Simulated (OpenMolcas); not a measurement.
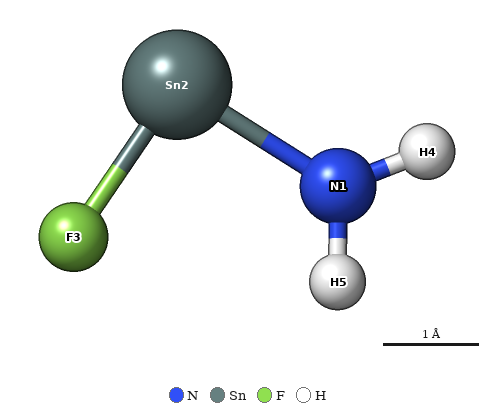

Figure 1. The structure (ball-and-stick view, seen on its broad side; atoms are numbered from 1 in the order of the input). Sticks mark near contacts.

## SnNH$_{2}$F: single-point calculation (part 1 of 2)

SnNH$_{2}$F, computed with HF/ANO-RCC-MB, RHF, DKH2 (OpenMolcas 26.06).

The geometry comes from this level: PBE0-D4/def2-TZVP.

The program's output
```
--- Start Module: gateway ---

                                              &GATEWAY

                       available to each process: 1.9 GB of memory, 1 thread

++    Symmetry information:
      ---------------------

                    Character Table for C1

                             E
                    a        1  x, y, xy, Rz, z, xz, Ry, yz, Rx, I
--

++    Basis set information:
      ----------------------

      Basis set label: N.ANO-RCC...2S1P.

      Electronic valence basis set:
      ------------------
      Associated Effective Charge   7.000000 au
      Associated Actual Charge      7.000000 au
      Nuclear Model: Point charge

      Shell  nPrim  nBasis  Cartesian Spherical Contaminant
         s      14       2        X
         p       9       1        X

      Basis set label: SN.ANO-RCC...5S4P2D.

      Electronic valence basis set:
      ------------------
      Associated Effective Charge  50.000000 au
      Associated Actual Charge     50.000000 au
      Nuclear Model: Point charge

      Shell  nPrim  nBasis  Cartesian Spherical Contaminant
         s      22       5        X
         p      19       4        X
         d      13       2                 X

      Basis set label: F.ANO-RCC...2S1P.

      Electronic valence basis set:
      ------------------
      Associated Effective Charge   9.000000 au
      Associated Actual Charge      9.000000 au
      Nuclear Model: Point charge

      Shell  nPrim  nBasis  Cartesian Spherical Contaminant
         s      14       2        X
         p       9       1        X

      Basis set label: H.ANO-RCC...1S.

      Electronic valence basis set:
      ------------------
      Associated Effective Charge   1.000000 au
      Associated Actual Charge      1.000000 au
      Nuclear Model: Point charge

      Shell  nPrim  nBasis  Cartesian Spherical Contaminant
         s       8       1        X
--

++    Molecular structure info:
      -------------------------

                    ************************************************
                    **** Cartesian Coordinates / bohr, angstrom ****
                    ************************************************

     Center  Label                x              y              z                     x              y              z
        1      N1              -0.572398       0.936359      -0.743229             -0.302900       0.495500      -0.393300
        2      SN2              0.640428      -0.101478       2.689458              0.338900      -0.053700       1.423200
        3      F3               1.827176      -3.355965       1.425420              0.966900      -1.775900       0.754300
        4      H4              -1.411247       2.587602      -1.188827             -0.746800       1.369300      -0.629100
        5      H5              -0.389662      -0.205791      -2.261246             -0.206200      -0.108900      -1.196600

                    ***************************************
                    *    InterNuclear Distances / bohr    *
                    ***************************************

               1 N1            2 SN2           3 F3            4 H4            5 H5
    1 N1       0.000000
    2 SN2      3.785683        0.000000
    3 F3       5.374481        3.687525        0.000000
    4 H4       1.904948        5.146030        7.255871        0.000000
    5 H5       1.908475        5.057810        5.331930        3.161766        0.000000

                    *******************************************
                    *    InterNuclear Distances / angstrom    *
                    *******************************************

               1 N1            2 SN2           3 F3            4 H4            5 H5
    1 N1       0.000000
    2 SN2      2.003297        0.000000
    3 F3       2.844053        1.951354        0.000000
    4 H4       1.008055        2.723162        3.839641        0.000000
    5 H5       1.009921        2.676478        2.821536        1.673135        0.000000

                    **************************************
                    *    Valence Bond Angles / degree    *
                    **************************************
                          Atom centers                 Phi
                      4 H4       1 N1       5 H5       112.02
--

            Nuclear Potential Energy            256.39772696 au

--- Stop Module: gateway /rc=_RC_ALL_IS_WELL_ ---

--- Start Module: seward ---

                                              &SEWARD

                       available to each process: 1.9 GB of memory, 1 thread

               SEWARD will generate:
                  Multipole Moment integrals up to order  2
                  Kinetic Energy integrals
                  Nuclear Attraction integrals (point charge)
                  One-Electron Hamiltonian integrals
                  Velocity integrals
                  Relativistic Douglas-Kroll-Hess integrals:
                    - Parametrization         : EXP
                    - DKH order of Hamiltonian: 2
                    - DKH order of Properties : 0
                         - multipole moment operators
                         - electric potential operators
                         - contact operators
                  Orbital angular momentum around (  0.6563  -0.3900   2.1667 )
                  Velocity quadrupole around (  0.6563  -0.3900   2.1667 )
                  Atomic mean-field integrals
                  Two-Electron Repulsion integrals

                   Integrals are discarded if absolute value <: 1.00E-14
                   Integral cutoff threshold is set to       <: 1.00E-16

            Nuclear Potential Energy            256.39772696 au

      Basis set specifications :
      Symmetry species         a
      Basis functions           39

--- Stop Module: seward /rc=_RC_ALL_IS_WELL_ ---
--- Module seward spent 6 seconds ---

--- Start Module: scf ---

                                                &SCF

                       available to each process: 1.9 GB of memory, 1 thread

++    Input section:
      --------------

      Header of the integral files:

      Cartesian coordinates in angstrom:
      -----------------------------------------------------
      No.  Label        X            Y            Z
      -----------------------------------------------------
       1   N1        -0.30290000   0.49550000  -0.39330000
       2   SN2        0.33890000  -0.05370000   1.42320000
       3   F3         0.96690000  -1.77590000   0.75430000
       4   H4        -0.74680000   1.36930000  -0.62910000
       5   H5        -0.20620000  -0.10890000  -1.19660000
      -----------------------------------------------------
      Nuclear repulsion energy =  256.39772696
--

++    Orbital specifications:
      -----------------------

      Symmetry species               1
                                     a
      Frozen orbitals                0
      Occupied orbitals             34
      Secondary orbitals             5
      Deleted orbitals               0
      Total number of orbitals      39
      Number of basis functions     39
--

      Molecular charge                           0.000

++    Optimization specifications:
      ----------------------------

      SCF Algorithm: Conventional
      Minimized density differences are used
      Number of density matrices in core                 5
      Maximum number of NDDO SCF iterations            400
      Maximum number of HF SCF iterations              400
      Threshold for SCF energy change             1.00E-09
      Threshold for density matrix                1.00E-04
      Threshold for Fock matrix                   1.50E-04
      Threshold for linear dependence             1.00E-09
      Threshold at which DIIS is turned on        1.50E-01
      Maximum depth in the DIIS procedure                5
      Maximum depth in the BFGS Hessian update          30
      Threshold at which QNR/C2DIIS is turned on  7.50E-02
      Threshold for Norm(delta) (QNR/C2DIIS)      1.00E-03
      All orbitals punched on: SCFORB
--

      Input vectors read from INPORB
      Orbital file label: *Guess orbitals

++ Convergence information
                                   SCF        iterations: Energy and convergence statistics

Iter     Tot. SCF        One-elec.       Two-elec.     Energy      Max Dij or  Max Fij      DNorm      TNorm      AccCon     Time
         Energy          Energy          Energy        Change      Delta Norm                                                in Sec.

 The total and one-electron energies are shifted by a value of      6000. a.u.

   1  -327.405754665 -3216.523865256  2632.720383633   0.00E+00    2.45E-01*   8.71E-02*    1.17E+01   5.57E+02   None         0.
   2  -327.531321085 -3214.781549671  2630.852501629  -1.26E-01*   1.17E-01*   5.76E-02*    1.59E+00   5.57E+02   EDIIS        0.
   3  -327.545486467 -3215.483933710  2631.540720285  -1.42E-02*   3.61E-02*   2.08E-02*    4.67E-01   5.57E+02   c2DIIS       0.
   4  -327.549650791 -3215.226373725  2631.278995976  -4.16E-03*   1.68E-02*   6.52E-03*    1.35E-01   5.57E+02   QNRc2DIIS    0.
   5  -327.550037313 -3215.289708024  2631.341943754  -3.87E-04*   9.51E-03*   2.92E-03*    2.90E-02   5.57E+02   QNRc2DIIS    0.
   6  -327.550162053 -3215.276148813  2631.328259803  -1.25E-04*   3.12E-03*   8.23E-04*    3.76E-03   5.57E+02   QNRc2DIIS    0.
   7  -327.550170923 -3215.274827899  2631.326930018  -8.87E-06*   8.54E-04    2.44E-04*    1.41E-03   5.57E+02   QNRc2DIIS    0.
   8  -327.550171623 -3215.274127202  2631.326228621  -6.99E-07*   6.67E-05    1.62E-05     5.49E-04   5.57E+02   QNRc2DIIS    0.
   9  -327.550171629 -3215.274198790  2631.326300203  -6.28E-09*   2.67E-05    6.16E-06     9.00E-05   5.57E+02   QNRc2DIIS    0.
  10  -327.550171630 -3215.274138981  2631.326240394  -6.73E-10    1.65E-05    1.33E-06     4.10E-05   5.57E+02   QNRc2DIIS    0.

       Convergence after  10 Iterations
--

 *****************************************************************************************************************************
 *                                             SCF/KS-DFT Program, Final results                                             *
 *                                                       Final Results                                                       *
 *****************************************************************************************************************************

::    Total SCF energy                              -6327.5501716299
      One-electron energy                           -9215.2741389811
      Two-electron energy                            2631.3262403936
      Nuclear repulsion energy                        256.3977269576
      Kinetic energy (interpolated)                  7280.4239961467
      Virial theorem                                    0.8691183611
      Total spin, S(S+1)                                0.0000000000
      Total spin, S                                     0.0000000000
      Max non-diagonal density matrix element           0.0000213410
      Max non-diagonal Fock matrix element              0.0000046154

      All orbitals with orbital energies smaller than  E(LUMO)+0.5 are printed

++    Molecular orbitals:
      -------------------

      Title: SCF orbitals

      Molecular orbitals for symmetry species 1: a

      Basis set list:
        1 N1     1s                 11 SN2    2px                21 SN2    4pz                31 SN2    3d2+
        2 N1     2s                 12 SN2    3px                22 SN2    5pz                32 SN2    4d2+
        3 N1     2px                13 SN2    4px                23 SN2    3d2-               33 F3     1s
        4 N1     2py                14 SN2    5px                24 SN2    4d2-               34 F3     2s
        5 N1     2pz                15 SN2    2py                25 SN2    3d1-               35 F3     2px
        6 SN2    1s                 16 SN2    3py                26 SN2    4d1-               36 F3     2py
        7 SN2    2s                 17 SN2    4py                27 SN2    3d0                37 F3     2pz
        8 SN2    3s                 18 SN2    5py                28 SN2    4d0                38 H4     1s
        9 SN2    4s                 19 SN2    2pz                29 SN2    3d1+               39 H5     1s
       10 SN2    5s                 20 SN2    3pz                30 SN2    4d1+

  Index Energy  Occupation Coefficients ...

    1-1077.9157    2.0000          6 SN2    1s     ( 1.000),

    2 -166.2388    2.0000          7 SN2    2s     ( 1.000),

    3 -149.1251    2.0000         11 SN2    2px    ( 0.895),

    4 -149.1247    2.0000         15 SN2    2py    ( 0.899),

    5 -149.1244    2.0000         19 SN2    2pz    ( 0.976),

    6  -33.6110    2.0000          8 SN2    3s     ( 1.000),

    7  -27.8591    2.0000         12 SN2    3px    ( 0.895),

    8  -27.8574    2.0000         16 SN2    3py    ( 0.895),

    9  -27.8558    2.0000         20 SN2    3pz    ( 0.973),

   10  -25.9888    2.0000         33 F3     1s     ( 1.000),

   11  -18.9681    2.0000         23 SN2    3d2-   ( 0.712),    31 SN2    3d2+   ( 0.616),

   12  -18.9679    2.0000         23 SN2    3d2-   (-0.626),    31 SN2    3d2+   ( 0.744),

   13  -18.9664    2.0000         29 SN2    3d1+   ( 0.846),

   14  -18.9652    2.0000         25 SN2    3d1-   (-0.778),    29 SN2    3d1+   ( 0.453),

   15  -18.9648    2.0000         25 SN2    3d1-   ( 0.467),    27 SN2    3d0    ( 0.849),

   16  -15.4639    2.0000          1 N1     1s     ( 1.000),

   17   -5.9520    2.0000          9 SN2    4s     ( 1.000),

   18   -4.1259    2.0000         13 SN2    4px    ( 0.895),

   19   -4.1221    2.0000         17 SN2    4py    ( 0.889),

   20   -4.1173    2.0000         21 SN2    4pz    ( 0.969),

   21   -1.4561    2.0000         34 F3     2s     ( 0.790),

   22   -1.3856    2.0000         24 SN2    4d2-   (-0.499),    26 SN2    4d1-   (-0.301),    28 SN2    4d0    ( 0.550),    30 SN2    4d1+   ( 0.483),
                                  32 SN2    4d2+   (-0.318),

   23   -1.3829    2.0000         24 SN2    4d2-   (-0.620),    32 SN2    4d2+   ( 0.744),

   24   -1.3774    2.0000         30 SN2    4d1+   ( 0.844),

   25   -1.3728    2.0000         26 SN2    4d1-   ( 0.656),    28 SN2    4d0    ( 0.697),

   26   -1.3503    2.0000         24 SN2    4d2-   ( 0.402),    26 SN2    4d1-   (-0.471),    32 SN2    4d2+   ( 0.490),    34 F3     2s     ( 0.548),

   27   -1.0889    2.0000          2 N1     2s     ( 0.763),

   28   -0.6498    2.0000          4 N1     2py    ( 0.334),    10 SN2    5s     (-0.512),    36 F3     2py    (-0.340),    38 H4     1s     ( 0.334),

   29   -0.6374    2.0000          4 N1     2py    (-0.427),     5 N1     2pz    (-0.375),    10 SN2    5s     (-0.296),    38 H4     1s     (-0.287),
                                  39 H5     1s     ( 0.444),

   30   -0.5247    2.0000         37 F3     2pz    ( 0.864),

   31   -0.5101    2.0000         35 F3     2px    ( 0.854),

   32   -0.4913    2.0000         35 F3     2px    (-0.376),    36 F3     2py    ( 0.704),

   33   -0.4084    2.0000          3 N1     2px    (-0.826),

   34   -0.3608    2.0000         10 SN2    5s     ( 0.717),    22 SN2    5pz    ( 0.499),

   35    0.0303    0.0000         14 SN2    5px    ( 0.889),

   36    0.1494    0.0000         18 SN2    5py    ( 0.951),

   37    0.2331    0.0000          2 N1     2s     ( 0.821),    10 SN2    5s     (-0.574),    22 SN2    5pz    ( 0.958),

--

++    Molecular charges:
      ------------------

      Mulliken charges per centre and basis function type
      ---------------------------------------------------
```

Cost: the OpenMolcas run behind this (5 atoms in its input) took 8.4 s (wall time) on one thread of Intel Xeon Platinum 8259CL (Skylake/Cascade Lake). Command: `pymolcas step1.input > step1.log`. The host was shared with other jobs.
